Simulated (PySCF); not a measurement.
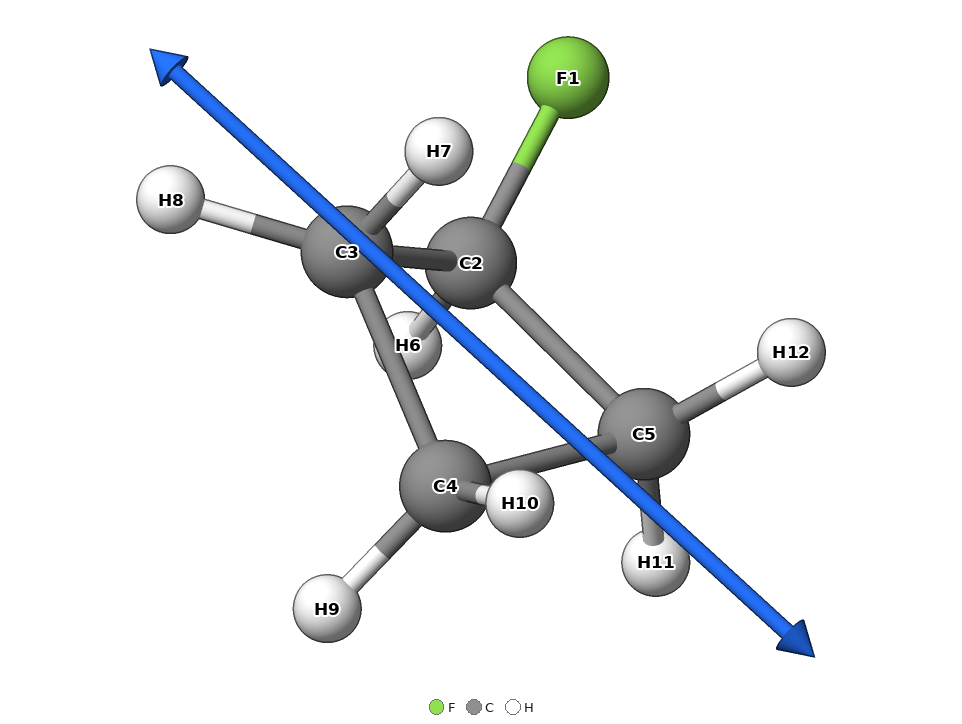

The double arrow shows the direction of the transition dipole to excited singlet state 3 (its length means nothing). Geometry: a frame of a GFN2-xTB molecular-dynamics simulation, not a minimum. Level of theory: TDDFT PBE0/def2-SVPD, vertical, gas phase, core orbitals frozen in the response (PySCF 2.14.0).

Give its energy, strength and character.

8.32 eV (149 nm), oscillator strength 0.016, mainly HOMO−1 → LUMO (weight 0.94); transition dipole 0.71 D.

Run time: the TDDFT PBE0/def2-SVPD run behind this (12 atoms in its input) needed 9 s on one thread of Arm Neoverse V2, with a peak memory of 0.68 GiB. The host was shared with other jobs.
